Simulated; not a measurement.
# SnSSe/SnSSe (1T multilayer): band gap by G0W0 on PBE, part 2 of 2

How far does one-shot GW move the PBE gap of SnSSe/SnSSe (1T multilayer)?

PBE, then G0W0 on it, plane waves, PAW. Known limits of the many-body steps: finite bands, screening cutoff and k mesh; no spin-orbit coupling in G0W0; screening cutoff under 40 eV in some runs.

So far. Step 3 (Bands along the symmetry lines): Over mesh and path the gap is 0.812 eV, from k = (0.050, 0.000, 0.000) to k = (0.500, 0.000, 0.000). The least direct gap found is 1.180 eV, at k = (0.500, 0.000, 0.000).

## Step 4: The quasiparticle correction

G0W0 replaces the xc potential by a self-energy built once from the orbitals of the start. Levels are corrected in the window of bands that the input names, at points of the mesh.

This step: G0W0 on PBE, plane waves, PAW; PAW set soft_1.

input.yaml reads:

```yaml
crystal:
  lattice:
    - [3.7538107982, 0.0, 0.0]
    - [-1.8769053991, 3.2508955122, 0.0]
    - [0.0, 0.0, 41.2]
  atoms:
    - { symbol: Sn, position: [0.0, 0.0, 0.4302469674] }
    - { symbol: S, position: [0.3333333333, 0.6666666667, 0.4656831609] }
    - { symbol: Se, position: [0.6666666667, 0.3333333333, 0.391043092] }
    - { symbol: Sn, position: [0.0, 0.0, 0.5735173922] }
    - { symbol: S, position: [0.3333333333, 0.6666666667, 0.608956908] }
    - { symbol: Se, position: [0.6666666667, 0.3333333333, 0.5343560143] }
  periodic: [true, true, false]
kpoints:
  mp_grid: { grid: [6, 6, 1] }
hamiltonian:
  xc: pbe
  pseudopotentials: { kind: paw, paw: { folder: soft_1 } }
scf:
  occupations: { method: fixed }
  convergence: { dr2_threshold: 1.0e-10 }
gw:
  n_empty_bands: 598
  ecut_chi: 65.0
  qp_bands: [v2, c2]
  qp_kpoints: band_edges
  screening: { model: contour_deformation }
```

The run is started by

```sh
> dft run input.yaml --threads 4 --pin off --max-ram 17510MiB --backend cpu --events-out ev --progress --plain --runs-dir out
```

Numbers of over 12 decimals in the logs are rounded to 6 here.

Output:

```text
[...]
Crystal: 6 atoms, lattice volume = 502.774 Å³
Basis set: ecut = 420 eV, 9893 PW (Γ)
Bands: 44, of which v1, the nominal top of the filled ones, is band 36 counted from 1 (35 counted from 0)
Symmetry: 6 space group operations
[...]
k-points: 7 of 36 (time reversal used)
[...]
SCF iter   1: F=—  HF=-24793.675390 eV  |F-HF|=—  |Δ(HF+E_count)|=         —  Δρ=1.90e-2  dr2=2.94e0  ethr=3.10e-3  ⟨swp⟩=7.1  Hψ=1246  notcnv=0  defer=42
[...]
SCF iter  16: F=-24792.876062 eV  HF=-24792.876062 eV  |F-HF|=5.82e-11  |Δ(HF+E_count)|=  8.37e-11  Δρ=3.66e-8  dr2=1.26e-11  ethr=1.00e-12  ⟨swp⟩=22.9  Hψ=2002  notcnv=0
SCF 1 converged in 16 iterations: F = -24792.876062 eV  dr2 = 1.26e-11
[...]
G₀W₀ screening: q 1/7
[... further progress lines ...]
SCF converged after 16 iterations
Free energy (F): -24792.876062 eV
[...]
Internal energy: -24792.876062 eV  (E = F + TS)
E sigma→0 (E₀):  -24792.876062 eV
Fermi energy:    -6.116154 eV
[...]
--- Band table (eV; the first three rows and the last of 7) ---
  k-point 0: bands = [... 32 lower, -6.2835, -6.2835, -6.1162, -6.1162, -4.6998, -3.9076, -2.9820, -2.7159, ... 4 higher]
  k-point 1: bands = [... 32 lower, -7.3090, -6.5489, -6.3870, -6.1634, -4.0116, -3.6980, -2.2187, -1.8498 (-1.8497°), ... 4 higher]
  k-point 2: bands = [... 32 lower, -7.2342, -6.7279, -6.6598, -6.3709, -4.8777, -4.4978, -1.9829, -1.6681, ... 4 higher]
  k-point 6: bands = [... 32 lower, -7.5736, -7.4115, -6.8464, -6.7220, -4.5349, -3.8686, -1.1266, -1.0185, ... 4 higher]
  ° read free of the cell's end (the report's vacuum.weakly_bound_levels)
--- G₀W₀: contour deformation, 7 samples at zero and on the imaginary axis and 2 off it, 36 q-points, 598 empty bands' worth ---
  eigenvalues of the whole cell's RPA ε∞ on this k-mesh (on a slab, of 1 + 4πα/V) = 1.2444, 3.9335, 3.9335; static W/v taken at q = 0 is 0.422454
  gw.qp_kpoints: band_edges: 6 of 7 stored k-points solved, in 1 pass; an edge of the gap read off the rows below is read off those points alone
    valence top: of the k-points left out ik 5 came nearest to being solved in a further pass, in band 36 (counted from 1, as in the quasiparticle table): it holds the edge there only if its correction is more favourable than any solved in that band by at least 0.533 eV; those differ by 0.055 eV
    conduction bottom: of the k-points left out ik 5 came nearest to being solved in a further pass, in band 37 (counted from 1, as in the quasiparticle table): it holds the edge there only if its correction is more favourable than any solved in that band by at least 0.815 eV; those differ by 0.146 eV
    ik  band        ε_KS         Σx   Σc(E_QP)       V_xc       Z   E_QP_lin       E_QP  E_QP is
     0    35     -6.1162   -17.6382     1.7270   -15.5677  0.7273    -6.4637    -6.4597  root
     0    36     -6.1162   -17.6382     1.7270   -15.5677  0.7273    -6.4637    -6.4597  root
     0    37     -4.6998   -11.5145    -2.8813   -14.9217  0.7602    -4.1669    -4.1739  root
     0    38     -3.9076   -11.6645    -3.1337   -15.3902  0.7478    -3.3010    -3.3155  root
     1    35     -6.3870   -17.6121     1.8007   -15.4686  0.7190    -6.7339    -6.7297  root
     1    36     -6.1634   -17.7049     1.7682   -15.6061  0.7235    -6.4976    -6.4939  root
     1    37     -4.0116   -11.7017    -3.1760   -15.4852  0.7380    -3.3908    -3.4040  root
     1    38     -3.6980   -11.8399    -3.2723   -15.7434  0.7320    -3.0518    -3.0668  root
     2    35     -6.6598   -17.5637     1.9426   -15.2622  0.7124    -7.0241    -7.0186  root
     2    36     -6.3709   -17.7022     1.8665   -15.4929  0.7182    -6.7180    -6.7137  root
     2    37     -4.8777   -11.0425    -2.9124   -14.4706  0.7477    -4.3546    -4.3621  root
     2    38     -4.4978   -10.7861    -3.1205   -14.4479  0.7444    -3.9469    -3.9565  root
     3    35     -6.7941   -17.5497     2.0083   -15.1748  0.7081    -7.1669    -7.1607  root
     3    36     -6.4840   -17.6972     1.9151   -15.4315  0.7155    -6.8395    -6.8346  root
     3    37     -5.3038   -10.9284    -2.7758   -14.1800  0.7498    -4.8224    -4.8280  root
     3    38     -4.9922   -11.0596    -2.8081   -14.3550  0.7482    -4.4985    -4.5048  root
     4    35     -6.7598   -17.1955     2.0743   -14.7253  0.7102    -7.1632    -7.1556  root
     4    36     -6.4003   -17.6904     1.9993   -15.3341  0.7178    -6.7618    -6.7573  root
     4    37     -4.0080   -11.8219    -3.2332   -15.6769  0.7296    -3.3698    -3.3862  root
     4    38     -3.8098   -11.7992    -3.2451   -15.6712  0.7297    -3.1641    -3.1830  root
     6    35     -6.8464   -17.5356     2.2725   -14.8793  0.7010    -7.2368    -7.2302  root
     6    36     -6.7220   -17.4052     2.0138   -15.0059  0.7144    -7.1138    -7.1075  root
     6    37     -4.5349   -10.8861    -3.0425   -14.4782  0.7411    -3.9756    -3.9853  root
     6    38     -3.8686   -11.4717    -3.3762   -15.4769  0.7235    -3.2170    -3.2396  root
```

Run time: 19 min. Hardware: 4 threads of Arm Neoverse V1, shared host; peak memory 8.1 GiB; 73 min of CPU time.

This step gave:

```yaml
bands_summed: 634
plane_waves_in_the_screening_matrix: 637
q_points_in_the_mesh: 36
g0w0_gap_over_the_corrected_points: 1.632 eV
k_of_the_valence_top: 0, 0, 0
k_of_the_conduction_bottom: 0, -0.5, 0
starting_gap_on_the_mesh: 0.8123 eV
z_at_the_valence_top: 0.7273
z_at_the_conduction_bottom: 0.7498
least_direct_g0w0_gap_over_the_corrected_points: 2.007 eV
```

Over 6 of 7 irreducible mesh points the G0W0 gap is 1.632 eV, from k = Γ to k = (0.000, -0.500, 0.000). The PBE gap of this run on the mesh is 0.812 eV. The two states that bound the G0W0 gap lie that far apart at the start, so the correction of the gap is 1.632 − 0.812 = +0.820 eV. The program's warnings for this run: metallic iterate.

Labels follow the order of the start: v1 is the top filled band, c1 the lowest empty one; levels that stay degenerate share a row, the window can cut a multiplet, doubted levels are not marked in this list, bands outside the window were not corrected, and the list may be a part of the corrected levels. Levels before and after the correction, in eV, zero at the valence-band top of each column:

|  | conduction bottom | valence top |
| --- | --- | --- |
| Kohn-Sham | 0.81 | 0.00 |
| G0W0 | 1.63 | 0.00 |

|  | level | occupation | energy (eV) |
| --- | --- | --- | --- |
| Kohn-Sham | Γ v2-v1 | 2 | 0.000 |
| Kohn-Sham | Γ c1 | 0 | 1.416 |
| Kohn-Sham | Γ c2 | 0 | 2.209 |
| Kohn-Sham | (0 -0.5 0) v2 | 2 | -0.678 |
| Kohn-Sham | (0 -0.5 0) v1 | 2 | -0.368 |
| Kohn-Sham | (0 -0.5 0) c1 | 0 | 0.812 |
| Kohn-Sham | (0 -0.5 0) c2 | 0 | 1.124 |
| G0W0 | Γ v2-v1 | 2 | 0.000 |
| G0W0 | Γ c1 | 0 | 2.286 |
| G0W0 | Γ c2 | 0 | 3.144 |
| G0W0 | (0 -0.5 0) v2 | 2 | -0.701 |
| G0W0 | (0 -0.5 0) v1 | 2 | -0.375 |
| G0W0 | (0 -0.5 0) c1 | 0 | 1.632 |
| G0W0 | (0 -0.5 0) c2 | 0 | 1.955 |

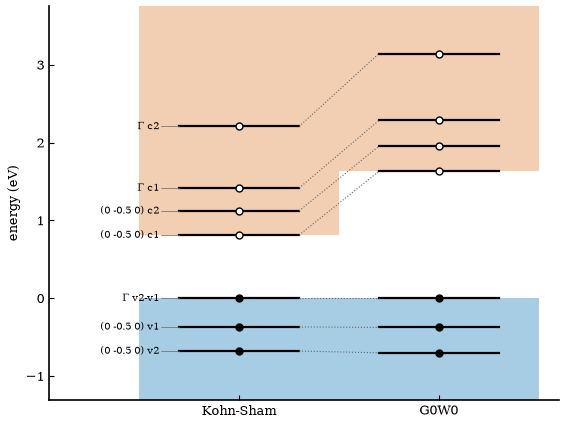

Levels before and after the correction. Shaded: valence and conduction bands. Filled marks are occupied levels, open marks empty ones.

The parts of the quasiparticle energy for the two states that bound the G0W0 gap, in eV on the run's own scale (QP = start + Σx + Σc − Vxc, with Σc at the quasiparticle energy):

| edge | k | band | start | Σx | Σc | Vxc | Z | QP |
| --- | --- | --- | --- | --- | --- | --- | --- | --- |
| valence top | Γ | 35 | −6.116 | −17.638 | 1.727 | −15.568 | 0.727 | −6.460 |
| conduction bottom | (0.000, -0.500, 0.000) | 37 | −5.304 | −10.928 | −2.776 | −14.180 | 0.750 | −4.828 |

## Step 5: Spin-orbit coupling in PBE

This run has two-component orbitals with spin-orbit coupling.

This step: DFT, PBE with spin-orbit coupling, plane waves, PAW; PAW set soft_1.

input.yaml: that of step 4 with these lines changed.

```diff
@@ -15,13 +15,21 @@
   mp_grid: { grid: [6, 6, 1] }
+  band_path:
+    path:
+      - [0.0, 0.0, 0.0]
+      - [0.5, 0.0, 0.0]
+      - [0.3333333333, 0.3333333333, 0.0]
+      - [0.05, 0.0, 0.0]
+    npoints: 1
 hamiltonian:
   xc: pbe
-  pseudopotentials: { kind: paw, paw: { folder: soft_1 } }
+  pseudopotentials: { kind: paw_fr, paw: { folder: soft_1 } }
 scf:
-  occupations: { method: fixed }
-  convergence: { dr2_threshold: 1.0e-10 }
-gw:
-  n_empty_bands: 598
-  ecut_chi: 65.0
-  qp_bands: [v2, c2]
-  qp_kpoints: band_edges
-  screening: { model: contour_deformation }
+  occupations: { method: fermi_dirac, width: 0.02 }
+  n_extra_bands: 12
+magnetization:
+  noncollinear: true
+  spin_orbit: true
+output:
+  eigenvalues: true
+  forces: true
+  stress: true
```

Output:

```text
[...]
non-collinear run that drives no moment, with spin-orbit: no starting moment large enough to seed its density (crystal.atoms[].spin), no starting occupations that ask for one, no magnetisation constraint and no magnetic field, so the semilocal B_xc is pinned to zero
Crystal: 6 atoms, lattice volume = 502.774 Å³
Basis set: ecut = 420 eV, 9893 PW (Γ), exchange–correlation on 54×54×576 points (8 copies of the dense FFT grid, shifted against one another)
Bands: 84, of which v1, the nominal top of the filled ones, is band 72 counted from 1 (71 counted from 0)
Symmetry: 6 space group operations + 6 with time reversal
[...]
k-points: 7 of 36 (time reversal used)
Projection manifold: j_resolved (fully-relativistic pseudo-atomic orbitals)
[...]
SCF iter   1: F=—  HF=-24798.276283 eV  |F-HF|=—  |Δ(HF+E_count)|=         —  Δρ=1.90e-2  dr2=2.94e0  dr2_m=0.00e0 (ungated)  ethr=3.10e-3  |M|=0.00e0 ∫|m|=0.00e0 μB  |m|>n=0.0e0 m-floor=0.0e0 τ_xc=0.0e0  β_m=0.30  ⟨swp⟩=13.6  Hψ=4001  notcnv=0  defer=1
[...]
spin=Noncollinear: Resta preconditioning applied to the charge; magnetization (m_x, m_y, m_z) channels mix plain (no charge-response kernel on spin).
SCF iter   2: F=—  HF=-24797.624426 eV  |F-HF|=—  |Δ(HF+E_count)|=   6.52e-1  Δρ=1.11e-2  dr2=7.68e-1  dr2_m=0.00e0 (ungated)  ethr=3.10e-3  |M|=0.00e0 ∫|m|=0.00e0 μB  |m|>n=0.0e0 m-floor=0.0e0 τ_xc=0.0e0  β_m=0.40  ⟨swp⟩=3.6  Hψ=930  notcnv=0  defer=48
[...]
SCF iter  11: F=-24797.493342 eV  HF=-24797.493342 eV  |F-HF|=2.63e-8  |Δ(HF+E_count)|=   6.08e-7  Δρ=2.29e-6  dr2=5.47e-8  dr2_m=0.00e0 (ungated)  ethr=1.39e-10  |M|=0.00e0 ∫|m|=0.00e0 μB  |m|>n=0.0e0 m-floor=0.0e0 τ_xc=0.0e0  ⟨swp⟩=21.0  Hψ=3871  notcnv=0
SCF 1 converged in 11 iterations: F = -24797.493342 eV  dr2 = 5.47e-8
[...]
SCF converged after 11 iterations
Magnetization: |M| = 0.0000 μB,  M = (+0.0000, +0.0000, +0.0000) μB
Absolute magnetization: 0.0000 μB (∫|m|)
  site 0: m = (+0.0000, +0.0000, +0.0000) μB, |m| = 0.0000 μB  (R = 1.08 Å)
  site 1: m = (+0.0000, +0.0000, +0.0000) μB, |m| = 0.0000 μB  (R = 1.08 Å)
  site 2: m = (+0.0000, +0.0000, +0.0000) μB, |m| = 0.0000 μB  (R = 1.11 Å)
  site 3: m = (+0.0000, +0.0000, +0.0000) μB, |m| = 0.0000 μB  (R = 1.08 Å)
  site 4: m = (+0.0000, +0.0000, +0.0000) μB, |m| = 0.0000 μB  (R = 1.08 Å)
  site 5: m = (+0.0000, +0.0000, +0.0000) μB, |m| = 0.0000 μB  (R = 1.11 Å)
Free energy (F): -24797.493342 eV
[...]
Internal energy: -24797.493342 eV  (E = F + TS)
E sigma→0 (E₀):  -24797.493342 eV
Fermi energy:    -5.645678 eV
[...]
--- Forces (eV/Å), atoms counted from 1 ---
  atom   1  Sn    -0.00000000    -0.00000000    -0.05543273
  atom   2  S      0.00000000     0.00000000    -0.02593974
  atom   3  Se    -0.00000000    -0.00000000    -0.09991510
  atom   4  Sn     0.00000000    -0.00000000     0.07696089
  atom   5  S      0.00000000     0.00000000     0.07802004
  atom   6  Se     0.00000000    -0.00000000     0.02628507
  max |Σ_I F_I| component: 2.16e-5 eV/Å
--- 2D stress c σ (N/m, compression-positive) ---
        2.382688       0.000000       0.000000
        0.000000       2.382688       0.000000
        0.000000       0.000000       0.000000
  P = ½ c Tr σ = 2.3827 N/m
--- Band table (eV; the first three rows and the last of 7) ---
  k-point 0: bands = [... 68 lower, -6.1412, -6.1412, -5.9741, -5.9741, -4.6884, -4.6884, -3.8957, -3.8957, ... 8 higher]
  k-point 1: bands = [... 68 lower, -6.3744, -6.3679, -6.1510, -6.1329, -4.0323, -3.9869, -3.7185, -3.6665, ... 8 higher]
  k-point 2: bands = [... 68 lower, -6.6503, -6.6416, -6.3539, -6.3519, -4.8888, -4.8552, -4.5075, -4.4751, ... 8 higher]
  k-point 6: bands = [... 68 lower, -6.9155, -6.7981, -6.7190, -6.6981, -4.5640, -4.4967, -3.9008, -3.8246, ... 8 higher]
  ° read free of the cell's end (the report's vacuum.weakly_bound_levels)
```

It took 62 s on 4 threads; peak memory 3.1 GiB; 4.1 min of CPU time.

Numbers from this step:

| Item | Value |
| --- | --- |
| gap | 0.6787 eV |
| valence top at | Γ |
| conduction bottom at | M |
| least direct gap | 1.179 eV |
| cell height | 41.2 Å |
| thickness between outer atoms | 8.978 Å |
| ionisation potential (top face) | 6.245 eV |
| electron affinity (top face) | 5.566 eV |

Over mesh and listed points the gap is 0.679 eV, from k = Γ to k = (0.500, 0.000, 0.000). The least direct gap found is 1.179 eV, at k = (0.500, 0.000, 0.000). PBE+SOC against PBE: 0.679 − 0.812 = −0.133 eV. Mesh, set of files and cutoff are the same, but the valence top lies at another k point, so this need not be the shift of one pair of states. The spin-orbit run sees mesh and listed points alone, so its gap is an upper bound: the coupling can move an edge off these points, the more so as this crystal has no centre of inversion, and the change over the zone, its sign included where it is small, is not known.

## Step 6: The runs together

Each gap is the least one over the points named; times are wall times on shared hosts, not benchmarks. A G0W0 time includes the run's own self-consistent start. Runs with listed points see these and the mesh alone, so an edge that moves elsewhere is missed. Rows marked * are further runs, not shown as steps, whose inputs differ from the G0W0 step on the same start in the columns given; solver thresholds can differ too. Symmetry makes (0.500, 0.000, 0.000) and (0.000, -0.500, 0.000) one point.

| level | mesh | files, cutoff | bands summed, screening | points | gap (eV) | valence top | conduction bottom | least direct gap (eV) | time |
| --- | --- | --- | --- | --- | --- | --- | --- | --- | --- |
| PBE | 6×6×1 | soft_1 PAW, 420 eV | - | mesh and path | 0.812 | (0.050, 0.000, 0.000) | (0.500, 0.000, 0.000) | 1.180 | 17 s |
| PBE+SOC | 6×6×1 | soft_1 PAW, 420 eV | - | mesh and listed points | 0.679 | Γ | (0.500, 0.000, 0.000) | 1.179 | 62 s |
| G0W0@PBE* | 6×6×1 | soft_1 PAW, 420 eV | 282, 36 eV | 6 of 7 irreducible mesh points | 1.612 | Γ | (0.000, -0.500, 0.000) | 2.011 | 3.2 min |
| G0W0@PBE | 6×6×1 | soft_1 PAW, 420 eV | 634, 65 eV | 6 of 7 irreducible mesh points | 1.632 | Γ | (0.000, -0.500, 0.000) | 2.007 | 19 min |

## Step 7: Summary of results

```json
{
 "PBE gap over mesh and path": "0.812 eV, from k = (0.050, 0.000, 0.000) to k = (0.500, 0.000, 0.000)",
 "G0W0@PBE gap over 6 of 7 irreducible mesh points": "1.632 eV, from k = Γ to k = (0.000, -0.500, 0.000)",
 "PBE+SOC gap over mesh and listed points": "0.679 eV",
 "GW settings": "6×6×1 mesh, 598 empty bands, screening to 65 eV, PAW set soft_1 files",
 "known limits": "finite bands, screening cutoff and k mesh; no spin-orbit coupling in G0W0; screening cutoff under 40 eV in some runs"
}
```

In words: Over 6 of 7 irreducible mesh points the G0W0 gap is 1.632 eV, from k = Γ to k = (0.000, -0.500, 0.000). The PBE gap of this run on the mesh is 0.812 eV. The two states that bound the G0W0 gap lie that far apart at the start, so the correction of the gap is 1.632 − 0.812 = +0.820 eV. The valence state moves by −6.460 − (−6.116) = −0.344 eV and the conduction state by −4.828 − (−5.304) = +0.476 eV, on the run's own scale; with 282 bands the edge states move by −0.055 and +0.744 eV, so the split between the edges depends on the bands and cutoff. Over mesh and path, PBE puts the valence top at k = (0.050, 0.000, 0.000), which is no corrected point. The start's gap on the mesh of the G0W0 run, 0.812 eV, is no wider than the 0.812 eV found there, so it is not shown that this mesh misses an edge. Levels at other points were not corrected, so a lower G0W0 gap elsewhere in the zone is not ruled out. From 282 bands and 36 eV to 634 bands and 65 eV the gap moves by 1.632 − 1.612 = +0.020 eV; bands and screening cutoff rise together, so their parts are not told apart. Two runs can't test a law of convergence, so the limit is not known. PBE+SOC against PBE: 0.679 − 0.812 = −0.133 eV. Mesh, set of files and cutoff are the same, but the valence top lies at another k point, so this need not be the shift of one pair of states. The spin-orbit run sees mesh and listed points alone, so its gap is an upper bound: the coupling can move an edge off these points, the more so as this crystal has no centre of inversion, and the change over the zone, its sign included where it is small, is not known. What spin-orbit coupling does to the G0W0 levels was not computed, so no sum with the G0W0 gap is formed. For the G0W0 step: the program's warnings for this run: metallic iterate. For the further run with 282 bands on the 6×6×1 mesh, the program warns: metallic iterate. The G0W0 runs are scalar-relativistic. No pair of G0W0 runs that differ in the mesh alone is shown (6×6×1 is a supercell whose nearest images lie 23 Å apart), so the error from the mesh is not known here. G0W0 is shown with one set of atomic data (soft_1 PAW), so the error from the files is not known here. A screening cutoff under 40 eV is crude: G0W0@PBE with 282 bands at 36 eV.

[Paths, hosts, dates, memory and timing lines, banners, echoed tables and standing remarks are left out of the program output.]

[Logs are printed without paths, hosts, clocks, repeated set-up lines and the standing remarks that a program may print on its own settings, such as how far it seeks lower states.]

[Runs of the session that timed out or met a known fault of the program may be left out.]

[Cells called generated may have been cut or substituted from an entry of the Crystallography Open Database or the Materials Project.]

[Hosts, paths, dates, database ids (printed as entryN), source tags and the programs' standing remarks are cut or masked in the printed files.]
